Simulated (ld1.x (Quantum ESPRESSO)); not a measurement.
# Ir: generating and testing a PAW potential, part 2 of 2

Aim: build the potential from the settings below, then test how well it stands in for the atom: other configurations, scattering, ghost states and the plane-wave cutoff that it needs.

ld1.x (Quantum ESPRESSO) 7.5; BLYP, scalar-relativistic. Step numbers count through all parts.

### 3 Configuration tests

Ir.test.in

```
 &input
   title='Ir', zed=77., rel=1, dft='BLYP', iswitch=2,
   config='[Xe] 4f14 5d7 6s2 6p0'
 /
 &test
   file_pseudo='Ir.UPF', nconf=8,
   configts(1)='5d7 6s2 6p0',
   configts(2)='5d7 6s1 6p0',
   configts(3)='5d7 6s0 6p0',
   configts(4)='5d6 6s0 6p0',
   configts(5)='5d5 6s0 6p0',
   configts(6)='5d7 6s0 6p1',
   configts(7)='5d7 6s1 6p1',
   configts(8)='5d7 6s1.5 6p0'
 /
```

The run is started by

```console
$ ld1.x < Ir.test.in > Ir.test.out
```

Ir.test.out, the pseudopotential blocks, each with the warnings that came before it:

```text
     ---------------------- Testing the pseudopotential ----------------------

     Ir
     scalar relativistic calculation

     atomic number is 77.00   valence charge is  9.00
     dft =SLA  LYP  B88  BLYP   lsd =0 sic =0 latt =0  beta=0.20 tr2=1.0E-14
     mesh =1277 r(mesh) = 100.10249 xmin = -7.00 dx = 0.01250

     n l     nl             e AE (Ry)        e PS (Ry)    De AE-PS (Ry)
     3 2     5D   1( 7.00)       -0.51420       -0.51420        0.00000
     1 0     6S   1( 2.00)       -0.46006       -0.46006        0.00000
     2 1     6P   1( 0.00)       -0.08885       -0.08885        0.00000

     eps = 4.0E-15  iter =  6

     Etot =  -35657.094345 Ry,  -17828.547173 Ha, -485139.483317 eV
     Etotps =  -722.834234 Ry,    -361.417117 Ha,   -9834.660766 eV

     Ekin =     103.839146 Ry,      51.919573 Ha,    1412.803560 eV
     Encl =    -170.170804 Ry,     -85.085402 Ha,   -2315.291739 eV
     Ehrt =      37.521430 Ry,      18.760715 Ha,     510.505059 eV
     Ecxc =    -694.024006 Ry,    -347.012003 Ha,   -9442.677646 eV
     (Ecc =     -18.458600 Ry,      -9.229300 Ha,    -251.142051 eV)

     ---------------------- End of pseudopotential test ----------------------

     ---------------------- Testing the pseudopotential ----------------------

     Ir
     scalar relativistic calculation

     atomic number is 77.00   valence charge is  9.00
     dft =SLA  LYP  B88  BLYP   lsd =0 sic =0 latt =0  beta=0.20 tr2=1.0E-14
     mesh =1277 r(mesh) = 100.10249 xmin = -7.00 dx = 0.01250

     n l     nl             e AE (Ry)        e PS (Ry)    De AE-PS (Ry)
     3 2     5D   1( 7.00)       -1.11678       -1.11679        0.00000
     1 0     6S   1( 1.00)       -0.99823       -0.99834        0.00010
     2 1     6P   1( 0.00)       -0.53478       -0.53465       -0.00013

     eps = 8.4E-16  iter =  9

     Etot =  -35656.370563 Ry,  -17828.185281 Ha, -485129.635753 eV
     Etotps =  -722.110131 Ry,    -361.055065 Ha,   -9824.808841 eV
     dEtot_ae =       0.723783 Ry
     dEtot_ps =       0.724103 Ry,   Delta E=      -0.000321 Ry

     Ekin =     103.219046 Ry,      51.609523 Ha,    1404.366663 eV
     Encl =    -164.095595 Ry,     -82.047798 Ha,   -2232.634315 eV
     Ehrt =      32.369766 Ry,      16.184883 Ha,     440.413096 eV
     Ecxc =    -693.603347 Ry,    -346.801673 Ha,   -9436.954284 eV
     (Ecc =     -18.458600 Ry,      -9.229300 Ha,    -251.142051 eV)

     ---------------------- End of pseudopotential test ----------------------

     ---------------------- Testing the pseudopotential ----------------------

     Ir
     scalar relativistic calculation

     atomic number is 77.00   valence charge is  9.00
     dft =SLA  LYP  B88  BLYP   lsd =0 sic =0 latt =0  beta=0.20 tr2=1.0E-14
     mesh =1277 r(mesh) = 100.10249 xmin = -7.00 dx = 0.01250

     n l     nl             e AE (Ry)        e PS (Ry)    De AE-PS (Ry)
     3 2     5D   1( 7.00)       -1.78753       -1.78881        0.00128
     1 0     6S   1( 0.00)       -1.58924       -1.58968        0.00044
     2 1     6P   1( 0.00)       -1.04813       -1.04837        0.00024

     eps = 4.0E-15  iter =  7

     Etot =  -35655.081108 Ry,  -17827.540554 Ha, -485112.091828 eV
     Etotps =  -720.820003 Ry,    -360.410001 Ha,   -9807.255751 eV
     dEtot_ae =       2.013237 Ry
     dEtot_ps =       2.014231 Ry,   Delta E=      -0.000994 Ry

     Ekin =     101.521726 Ry,      50.760863 Ha,    1381.273450 eV
     Encl =    -156.469730 Ry,     -78.234865 Ha,   -2128.879125 eV
     Ehrt =      27.242488 Ry,      13.621244 Ha,     370.652927 eV
     Ecxc =    -693.114487 Ry,    -346.557243 Ha,   -9430.303004 eV
     (Ecc =     -18.458600 Ry,      -9.229300 Ha,    -251.142051 eV)

     ---------------------- End of pseudopotential test ----------------------

     ---------------------- Testing the pseudopotential ----------------------

     Ir
     scalar relativistic calculation

     atomic number is 77.00   valence charge is  9.00
     dft =SLA  LYP  B88  BLYP   lsd =0 sic =0 latt =0  beta=0.20 tr2=1.0E-14
     mesh =1277 r(mesh) = 100.10249 xmin = -7.00 dx = 0.01250

     n l     nl             e AE (Ry)        e PS (Ry)    De AE-PS (Ry)
     3 2     5D   1( 6.00)       -2.70325       -2.71903        0.01578  !
     1 0     6S   1( 0.00)       -2.32292       -2.32759        0.00467
     2 1     6P   1( 0.00)       -1.68218       -1.68875        0.00657  !

     eps = 1.8E-15  iter =  9

     Etot =  -35652.843526 Ry,  -17826.421763 Ha, -485081.647972 eV
     Etotps =  -718.574379 Ry,    -359.287190 Ha,   -9776.702489 eV
     dEtot_ae =       4.250819 Ry
     dEtot_ps =       4.259855 Ry,   Delta E=      -0.009035 Ry

     Ekin =      95.337412 Ry,      47.668706 Ha,    1297.131566 eV
     Encl =    -142.933038 Ry,     -71.466519 Ha,   -1944.703059 eV
     Ehrt =      21.035058 Ry,      10.517529 Ha,     286.196537 eV
     Ecxc =    -692.013810 Ry,    -346.006905 Ha,   -9415.327533 eV
     (Ecc =     -18.458600 Ry,      -9.229300 Ha,    -251.142051 eV)

     ---------------------- End of pseudopotential test ----------------------

     Warning: n=3, l=2 expected 0 nodes, found 1
     ---------------------- Testing the pseudopotential ----------------------

     Ir
     scalar relativistic calculation

     atomic number is 77.00   valence charge is  9.00
     dft =SLA  LYP  B88  BLYP   lsd =0 sic =0 latt =0  beta=0.20 tr2=1.0E-14
     mesh =1277 r(mesh) = 100.10249 xmin = -7.00 dx = 0.01250

     n l     nl             e AE (Ry)        e PS (Ry)    De AE-PS (Ry)
     3 2     5D   1( 5.00)       -3.69984       -3.74220        0.04235  !
     1 0     6S   1( 0.00)       -3.11690       -3.12968        0.01278  !
     2 1     6P   1( 0.00)       -2.38194       -2.40759        0.02565  !

     eps = 1.3E-15  iter =  8

     Etot =  -35649.648946 Ry,  -17824.824473 Ha, -485038.183504 eV
     Etotps =  -715.350972 Ry,    -357.675486 Ha,   -9732.845806 eV
     dEtot_ae =       7.445399 Ry
     dEtot_ps =       7.483262 Ry,   Delta E=      -0.037863 Ry

     Ekin =      86.330780 Ry,      43.165390 Ha,    1174.590099 eV
     Encl =    -126.225839 Ry,     -63.112920 Ha,   -1717.390032 eV
     Ehrt =      15.252309 Ry,       7.626154 Ha,     207.518232 eV
     Ecxc =    -690.708222 Ry,    -345.354111 Ha,   -9397.564104 eV
     (Ecc =     -18.458600 Ry,      -9.229300 Ha,    -251.142051 eV)

     ---------------------- End of pseudopotential test ----------------------

     ---------------------- Testing the pseudopotential ----------------------

     Ir
     scalar relativistic calculation

     atomic number is 77.00   valence charge is  9.00
     dft =SLA  LYP  B88  BLYP   lsd =0 sic =0 latt =0  beta=0.20 tr2=1.0E-14
     mesh =1277 r(mesh) = 100.10249 xmin = -7.00 dx = 0.01250

     n l     nl             e AE (Ry)        e PS (Ry)    De AE-PS (Ry)
     3 2     5D   1( 7.00)       -1.22655       -1.22638       -0.00017
     1 0     6S   1( 0.00)       -1.07646       -1.07546       -0.00100
     2 1     6P   1( 1.00)       -0.59284       -0.59299        0.00015

     eps = 8.5E-15  iter =  8

     Etot =  -35655.897305 Ry,  -17827.948652 Ha, -485123.196754 eV
     Etotps =  -721.636708 Ry,    -360.818354 Ha,   -9818.367596 eV
     dEtot_ae =       1.197040 Ry
     dEtot_ps =       1.197526 Ry,   Delta E=      -0.000486 Ry

     Ekin =     102.599406 Ry,      51.299703 Ha,    1395.936026 eV
     Encl =    -162.264032 Ry,     -81.132016 Ha,   -2207.714626 eV
     Ehrt =      31.492626 Ry,      15.746313 Ha,     428.479010 eV
     Ecxc =    -693.464708 Ry,    -346.732354 Ha,   -9435.068007 eV
     (Ecc =     -18.458600 Ry,      -9.229300 Ha,    -251.142051 eV)

     ---------------------- End of pseudopotential test ----------------------

     ---------------------- Testing the pseudopotential ----------------------

     Ir
     scalar relativistic calculation

     atomic number is 77.00   valence charge is  9.00
     dft =SLA  LYP  B88  BLYP   lsd =0 sic =0 latt =0  beta=0.20 tr2=1.0E-14
     mesh =1277 r(mesh) = 100.10249 xmin = -7.00 dx = 0.01250

     n l     nl             e AE (Ry)        e PS (Ry)    De AE-PS (Ry)
     3 2     5D   1( 7.00)       -0.64486       -0.64461       -0.00025
     1 0     6S   1( 1.00)       -0.55644       -0.55668        0.00024
     2 1     6P   1( 1.00)       -0.15180       -0.15160       -0.00020

     eps = 4.7E-15  iter =  9

     Etot =  -35656.706438 Ry,  -17828.353219 Ha, -485134.205577 eV
     Etotps =  -722.445905 Ry,    -361.222953 Ha,   -9829.377284 eV
     dEtot_ae =       0.387907 Ry
     dEtot_ps =       0.388329 Ry,   Delta E=      -0.000422 Ry

     Ekin =     103.645744 Ry,      51.822872 Ha,    1410.172186 eV
     Encl =    -168.590391 Ry,     -84.295196 Ha,   -2293.789124 eV
     Ehrt =      36.380508 Ry,      18.190254 Ha,     494.982024 eV
     Ecxc =    -693.881766 Ry,    -346.940883 Ha,   -9440.742369 eV
     (Ecc =     -18.458600 Ry,      -9.229300 Ha,    -251.142051 eV)

     ---------------------- End of pseudopotential test ----------------------

     ---------------------- Testing the pseudopotential ----------------------

     Ir
     scalar relativistic calculation

     atomic number is 77.00   valence charge is  9.00
     dft =SLA  LYP  B88  BLYP   lsd =0 sic =0 latt =0  beta=0.20 tr2=1.0E-14
     mesh =1277 r(mesh) = 100.10249 xmin = -7.00 dx = 0.01250

     n l     nl             e AE (Ry)        e PS (Ry)    De AE-PS (Ry)
     3 2     5D   1( 7.00)       -0.80580       -0.80570       -0.00010
     1 0     6S   1( 1.50)       -0.72150       -0.72156        0.00005
     2 1     6P   1( 0.00)       -0.30094       -0.30086       -0.00008

     eps = 9.8E-15  iter = 11

     Etot =  -35656.799769 Ry,  -17828.399885 Ha, -485135.475411 eV
     Etotps =  -722.539525 Ry,    -361.269763 Ha,   -9830.651050 eV
     dEtot_ae =       0.294576 Ry
     dEtot_ps =       0.294709 Ry,   Delta E=      -0.000133 Ry

     Ekin =     103.651204 Ry,      51.825602 Ha,    1410.246473 eV
     Encl =    -167.326621 Ry,     -83.663310 Ha,   -2276.594653 eV
     Ehrt =      34.959394 Ry,      17.479697 Ha,     475.646787 eV
     Ecxc =    -693.823503 Ry,    -346.911751 Ha,   -9439.949657 eV
     (Ecc =     -18.458600 Ry,      -9.229300 Ha,    -251.142051 eV)

     ---------------------- End of pseudopotential test ----------------------
```

Energies count from the reference configuration 5d7 6s2 6p0; the error is all-electron less pseudo. A star marks tests that logged a warning.

| valence configuration | charge | ΔE all-electron (eV) | error AE − PS (meV) |
| --- | --- | --- | --- |
| 5d7 6s1 6p0 | +1 | 9.848 | -4.4 |
| 5d7 6s0 6p0 | +2 | 27.391 | -14 |
| 5d6 6s0 6p0 | +3 | 57.835 | -123 |
| 5d5 6s0 6p0 * | +4 | 101.300 | -515 |
| 5d7 6s0 6p1 | +1 | 16.287 | -6.6 |
| 5d7 6s1 6p1 | 0 | 5.278 | -5.7 |
| 5d7 6s1.5 6p0 | +0.5 | 4.008 | -1.8 |

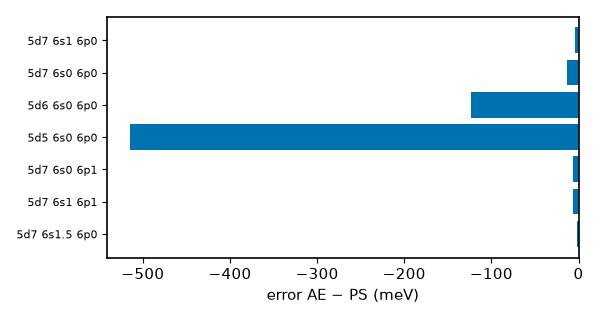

Error of the potential in each test configuration.

### 4 Logarithmic derivatives

Taken from the files of the generation run. The phase is arctan(r·u′/u) with u = r·R, unwrapped, with energies in Ry. A pole is an energy at which the radial function vanishes at the test radius. The pseudo phase is shifted by a multiple of π to meet the all-electron one at the reference energy. Levels narrower than the energy grid can be missing from the poles. The last column is the largest difference on the grid between −1 and +1 Ry.

```tsv
channel	radius (bohr)	reference (Ry)	poles AE	poles PS	window around the reference with phases within 0.05 rad (Ry)	largest difference near zero (rad)
s	3.91	-0.46	-0.14, 3.25	-0.14, 3.25	the whole range	0.000
p	3.91	-0.09	0.68, 4.34	0.68, 3.50	below 2.0	0.000
d	3.91	-0.51	-0.47, 2.10	-0.47, 2.11	below 3.6	0.001
```

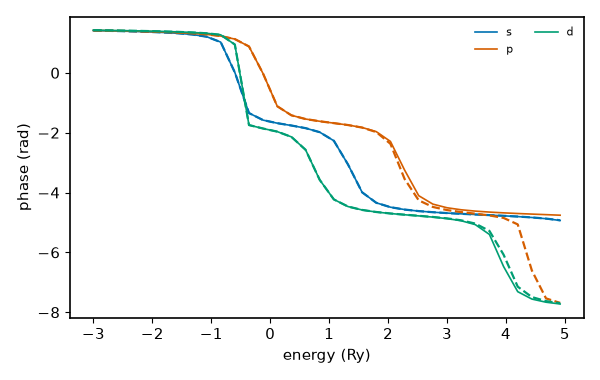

All-electron (solid) and pseudo (dashed) phases against energy.

### 5 Cutoff and ghost test in a Bessel basis

A separate test, outside the generator: the pseudo-atom's Hamiltonian at the reference potential is diagonalised in spherical Bessel functions j_l(qr) that vanish at 20 bohr, with q² up to the cutoff.

All-electron valence levels (Ry): 6s -0.4601, 6p -0.0888, 5d -0.5142. The lowest levels of each channel (Ry) by cutoff; the last column sums, over occupied levels, occupation times the distance from the level at 400 Ry. A positive value at high cutoff is not a bound level.

```
cutoff (Ry)     s #1     s #2     p #1     d #1    f #1  Σ f·Δε (mRy)
          8  -3.8410  -0.4595  -0.0888  -0.3021  0.1090        1485.6
         10  -4.1728  -0.4597  -0.0888  -0.4147  0.1090         697.6
         12  -4.3303  -0.4598  -0.0888  -0.4774  0.1090         258.0
         15  -4.3758  -0.4599  -0.0888  -0.5042  0.1090          70.2
         18  -4.3804  -0.4600  -0.0888  -0.5134  0.1090           5.7
         25  -4.4085  -0.4601  -0.0888  -0.5138  0.1090           2.9
         30  -4.4182  -0.4601  -0.0888  -0.5141  0.1090           1.0
         35  -4.4189  -0.4601  -0.0888  -0.5142  0.1090           0.3
         40  -4.4227  -0.4601  -0.0888  -0.5142  0.1090           0.3
         45  -4.4245  -0.4601  -0.0888  -0.5142  0.1090           0.2
        400  -4.4277  -0.4601  -0.0888  -0.5142  0.1090           0.0
```

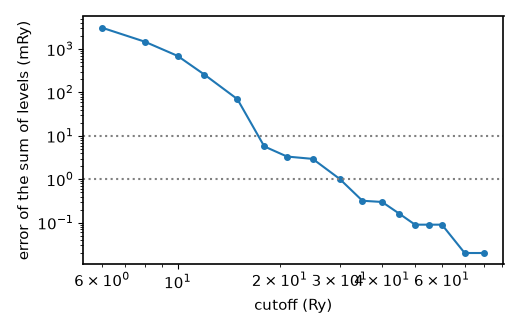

Occupation-weighted error of the valence levels against the cutoff; the dotted lines mark 10 and 1 mRy.

The sum stays within 10 mRy from 18 Ry and within 1 mRy from 35 Ry. The sum leaves out empty levels, which can need more. Ghost test: ghost state, bound below the all-electron valence or empty levels of the same l: s at -60.2 eV.

### 6 What came out

The summary covers parts 1 to 2.

```
                                                quantity                                                   value
               cutoffs for 10 and 1 mRy, occupied levels                                         18 Ry and 35 Ry
                                            bound ghosts                                          s at -60.24 eV
                            largest test error (AE − PS)  -515 meV, for 5d5 6s0 6p0 (this test logged a warning)
largest phase difference near zero energy, channels read                                               0.001 rad
         lowest eigenvalue of the overlap (Bessel basis)                                               0.553 (p)
```

What this shows: A bound ghost (s) makes it unfit for use: electrons can fall into a state that the atom doesn't have. By total energies transferability is poor: the largest error is 515 meV on 101.3 eV, for 5d5 6s0 6p0. That test lies far up in energy; among those under 40 eV, nearer to bonding, the largest error is 14 meV. The potential is soft on the atom at that tolerance: the looser tolerance needs 18 Ry. The slowest occupied level is 5d: taken alone it needs 18 Ry to come within 1 mRy, against 8 Ry for 6s. Near zero energy the phases of the channels with partial waves agree within 0.001 rad. All of this concerns the isolated atom, not yet a solid.

Timing: the calculation behind this took 2.9 s of wall time on one thread (processor not recorded).
